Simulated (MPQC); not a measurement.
**CH3P (phosphethene): a chain of runs**

We compute a series of 14 runs (HF/6-31++G**, UHF/6-31++G**, MP2/6-31++G**, ZAPT2/6-31++G**) of CH3P. The setting varied is the SCF convergence threshold, lindep tol. 

The calculation is run with MPQC 2.3.1.

13 further runs of the same task are left out: 2 that didn't finish, 11 set aside as unsound or not needed. Runs told in other sessions of the task aren't counted.

### Step 1. Starting point

CH3P has 5 atoms, charge 0, and is taken as a singlet. SMILES: `C=P`. The shape is that of a GFN2-xTB optimisation.

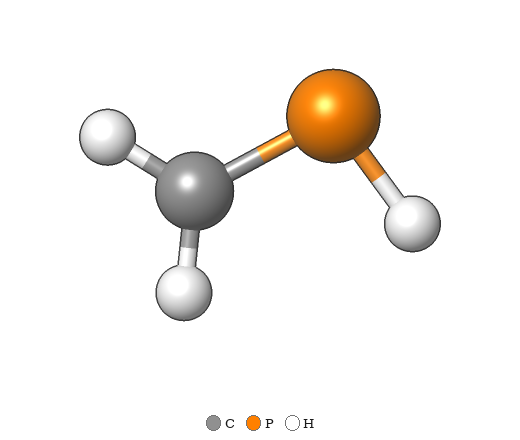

Viewed from a chosen angle; carbon grey, phosphorus orange, hydrogen white.

### Step 2. The energy at HF/6-31++G(d,p) (spherical functions) (run 1)

mol.in

```
molecule<Molecule>: (
    symmetry = c1
    unit = angstrom
    { atoms geometry } = {
        C  [ -0.215490    -0.492820     0.091040 ]
        P  [ 0.745240     0.776720     0.571430 ]
        H  [ -0.319450    -1.355480     0.729180 ]
        H  [ -0.760850    -0.526780    -0.836820 ]
        H  [ 0.550550     1.598360    -0.554830 ]
    }
)
basis<GaussianBasisSet>: (
    name = "6-31++G**"
    molecule = $:molecule
    basisdir = "."
    puream = yes
)
mpqc: (
    checkpoint = no
    savestate = no
    restart = no
    do_energy = yes
    do_gradient = no
    optimize = no
    mole<CLHF>: (
        molecule = $:molecule
        basis = $:basis
        total_charge = 0
        memory = 1000000000
        print_evals = yes
        print_npa = yes
        maxiter = 70
        value_accuracy = 1e-05
        guess_wavefunction<CLHF>: (
            molecule = $:molecule
            total_charge = 0
            memory = 1000000000
            value_accuracy = 1e-3
            basis<GaussianBasisSet>: (
                name = "STO-3G"
                molecule = $:molecule
            )
        )
    )
)
```

The basis set 6-31++G** is read from a file made from the Basis Set Exchange's data (not shown).

Command:

```
$ mpqc -o mol.out mol.in
```

The program printed:

```text
MPQC: Massively Parallel Quantum Chemistry
[...]
      CLSCF::init: total charge = 0
[...]
      nbasis = 17
[...]
      iter     1 energy = -375.6753119166 delta = 5.14112e-01
[...]
  LUMO is    13   A =   0.047084
  total scf energy = -380.2945787557
Value of the MolecularEnergy: -380.2945787557
[...]
      symmetry = c1
[...]
```

It took 5.1 s on 1 thread of Arm Neoverse N1, shared host; peak memory 0.18 GiB.

### Step 3. The doublet anion: the energy at UHF/6-31++G(d,p) (spherical functions) (run 2)

Edit mol.in of step 2 so:

```diff
@@ -24,6 +24,7 @@
     optimize = no
-    mole<CLHF>: (
+    mole<UHF>: (
         molecule = $:molecule
         basis = $:basis
-        total_charge = 0
+        total_charge = -1
+        multiplicity = 2
         memory = 1000000000
@@ -33,5 +34,6 @@
         value_accuracy = 1e-05
-        guess_wavefunction<CLHF>: (
+        guess_wavefunction<HSOSHF>: (
             molecule = $:molecule
-            total_charge = 0
+            total_charge = -1
+            multiplicity = 2
             memory = 1000000000
@@ -42,2 +44,11 @@
             )
+            guess_wavefunction<ExtendedHuckelWfn>: (
+                molecule = $:molecule
+                total_charge = -1
+                multiplicity = 2
+                basis<GaussianBasisSet>: (
+                    name = "STO-3G"
+                    molecule = $:molecule
+                )
+            )
         )
```

The basis set 6-31++G** is read from a file made from the Basis Set Exchange's data (not shown).

Command:

```
$ mpqc -o mol.out mol.in
```

The program printed:

```text
MPQC: Massively Parallel Quantum Chemistry
[...]
      HSOSSCF::init: total charge = -1
[...]
      iter     1 energy = -355.6536223377 delta = 5.06733e-01
[...]
  <S^2>      = 0.774563
  total scf energy = -380.2683452682
Value of the MolecularEnergy: -380.2683452682
[...]
      symmetry = c1
[...]
      nbasis = 58
[...]
    nalpha = 13
    nbeta = 12
[...]
```

Run time: 10 s. Hardware: 1 thread of Arm Neoverse N1, shared host; peak memory 0.31 GiB.

Runs 3 to 7 aren't shown in full; the table further down has their settings and results.

### Step 4. The doublet anion: the energy at UHF/6-31++G(d,p) (spherical functions) (run 8)

Edit mol.in of step 3 so:

```diff
@@ -33,3 +33,3 @@
         maxiter = 70
-        value_accuracy = 1e-05
+        value_accuracy = 1e-10
         guess_wavefunction<HSOSHF>: (
```

The basis set 6-31++G** is read from a file made from the Basis Set Exchange's data (not shown).

Command:

```
$ mpqc -o mol.out mol.in
```

The program printed:

```text
MPQC: Massively Parallel Quantum Chemistry
                                   Version 2.3.1

  Using IntegralV3 by default for molecular integrals evaluation

      HSOSSCF::init: total charge = -1

      docc = [ 12 ]
      socc = [ 1 ]

  USCF::init: total charge = -1

  alpha = [ 13 ]
  beta  = [ 12 ]

  Molecular formula CH3P

  The following keywords in "mol.in" were ignored:
    mpqc:mole:guess_wavefunction:guess_wavefunction:multiplicity

[... 35 lines left out ...]
      iter     1 energy = -355.6536223377 delta = 5.06733e-01
[... 6 lines left out ...]
      iter     8 energy = -375.7705681698 delta = 1.03941e-03
[... 26 lines left out ...]
  iter     6 energy = -380.2671592102 delta = 3.69693e-03
[... 7 lines left out ...]
  iter    63 energy = -380.2683453582 delta = 5.12565e-10
[... 6 lines left out ...]
  iter    70 energy = -380.2683453582 delta = 2.72938e-10
[... 1 line left out ...]
  <S^2>exact = 0.750000
  <S^2>      = 0.774523

  total scf energy = -380.2683453582
ERROR: SC EXCEPTION RAISED:
terminate called after throwing an instance of 'sc::ToleranceExceeded'
```

Wall time 41 s (1 thread of Arm Neoverse N1, shared host); peak memory 0.52 GiB.

No converged result was reached.

Runs 9 to 13 aren't shown in full; the table further down has their settings and results.

### Step 5. The doublet cation: a single-point energy at ZAPT2/6-31++G(d,p) (spherical functions) (run 14)

mol.in

```
molecule<Molecule>: (
    symmetry = c1
    unit = angstrom
    { atoms geometry } = {
        C  [ -0.215490    -0.492820     0.091040 ]
        P  [ 0.745240     0.776720     0.571430 ]
        H  [ -0.319450    -1.355480     0.729180 ]
        H  [ -0.760850    -0.526780    -0.836820 ]
        H  [ 0.550550     1.598360    -0.554830 ]
    }
)
basis<GaussianBasisSet>: (
    name = "6-31++G**"
    molecule = $:molecule
    basisdir = "."
    puream = yes
)
mpqc: (
    checkpoint = no
    savestate = no
    restart = no
    do_energy = yes
    do_gradient = no
    optimize = no
    mole<MBPT2>: (
        molecule = $:molecule
        basis = $:basis
        memory = 1000000000
        method = zapt
        nfzc = 6
        reference<HSOSHF>: (
            molecule = $:molecule
            basis = $:basis
            total_charge = 1
            multiplicity = 2
            memory = 1000000000
            print_evals = yes
            maxiter = 70
            value_accuracy = 1e-08
            lindep_tol = 1e-08
            guess_wavefunction<HSOSHF>: (
                molecule = $:molecule
                total_charge = 1
                multiplicity = 2
                memory = 1000000000
                value_accuracy = 1e-3
                basis<GaussianBasisSet>: (
                    name = "STO-3G"
                    molecule = $:molecule
                )
                guess_wavefunction<ExtendedHuckelWfn>: (
                    molecule = $:molecule
                    total_charge = 1
                    multiplicity = 2
                    basis<GaussianBasisSet>: (
                        name = "STO-3G"
                        molecule = $:molecule
                    )
                )
            )
        )
    )
)
```

The basis set 6-31++G** is read from a file made from the Basis Set Exchange's data (not shown).

Command:

```
$ mpqc -o mol.out mol.in
```

The program printed:

```text
MPQC: Massively Parallel Quantum Chemistry
[...]
      HSOSSCF::init: total charge = 1
[...]
   npass  rest  nbasis  nshell  nfuncmax  ndocc  nsocc  nvir  nfzc  nfzv
[...]
      iter     1 energy = -331.9853998514 delta = 4.46904e-01
[...]
  LUMO is    13   A =  -0.186376
  total scf energy = -379.9389549850
[...]
Value of the MolecularEnergy: -380.1695891097
[...]
        symmetry = c1
[...]
```

It took 39 s on 1 thread of Arm Neoverse N1, shared host; peak memory 0.51 GiB.

### Step 6. The series

```
run                                  level  SCF convergence threshold  lindep tol  partner    energy (Eh)  wall time
  1     HF/6-31++G** (spherical functions)                      1e-05           –     base    -380.294579      5.1 s
  2    UHF/6-31++G** (spherical functions)                      1e-05           –    anion    -380.268345       10 s
  3     HF/6-31++G** (spherical functions)                      1e-06           –     base    -380.294579      6.3 s
  4    UHF/6-31++G** (spherical functions)                      1e-06           –    anion    -380.268345       14 s
  5     HF/6-31++G** (spherical functions)                      1e-08           –     base    -380.294579      8.1 s
  6    UHF/6-31++G** (spherical functions)                      1e-08           –    anion    -380.268345       23 s
  7     HF/6-31++G** (spherical functions)                      1e-10           –     base    -380.294579       11 s
  8    UHF/6-31++G** (spherical functions)                      1e-10           –    anion  not converged       41 s
  9    MP2/6-31++G** (spherical functions)                      1e-08      0.0001     base    -380.547760      9.3 s
 10  ZAPT2/6-31++G** (spherical functions)                      1e-08      0.0001   cation    -380.169589       40 s
 11    MP2/6-31++G** (spherical functions)                      1e-08       1e-06     base    -380.547760      9.3 s
 12  ZAPT2/6-31++G** (spherical functions)                      1e-08       1e-06   cation    -380.169589       39 s
 13    MP2/6-31++G** (spherical functions)                      1e-08       1e-08     base    -380.547760        9 s
 14  ZAPT2/6-31++G** (spherical functions)                      1e-08       1e-08   cation    -380.169589       39 s
```

Convergence of the total energy of singlet CH3P with the SCF convergence threshold, against the last point:

```
SCF convergence threshold  from the last (mEh)  wall time
                    1e-05               +0.000      5.1 s
                    1e-06               +0.000      6.3 s
                    1e-08               +0.000      8.1 s
                    1e-10               +0.000       11 s
```

The value doesn't move at all over this range, so the setting doesn't bear on it here; the zeros show no convergence.

Convergence of the HOMO energy of singlet CH3P with the SCF convergence threshold, against the last point:

```
SCF convergence threshold  from the last (eV)  wall time
                    1e-05             -0.0000      5.1 s
                    1e-06             -0.0000      6.3 s
                    1e-08             +0.0000      8.1 s
                    1e-10             +0.0000       11 s
```

### Step 7. What came out

| quantity | value |
| --- | --- |
| doublet cation, run 14: total energy | -380.16959 Eh |
| doublet cation, run 14: correlation energy (6 core orbitals frozen) | -230.6 mEh |
| vertical electron affinity (to the doublet anion) | -0.714 eV |

What this shows: The anion lies 0.71 eV (16.5 kcal/mol) above the neutral: the electron isn't bound at this level, and such a value depends on the basis. Hartree–Fock misses the correlation that binds many anions. Below the HF energy at the same shape and in the same basis (6-31++G**): MP2 -253.2 mEh. All runs together took 4.4 min, the longest 41 s. 1 of the 14 runs did not end normally.
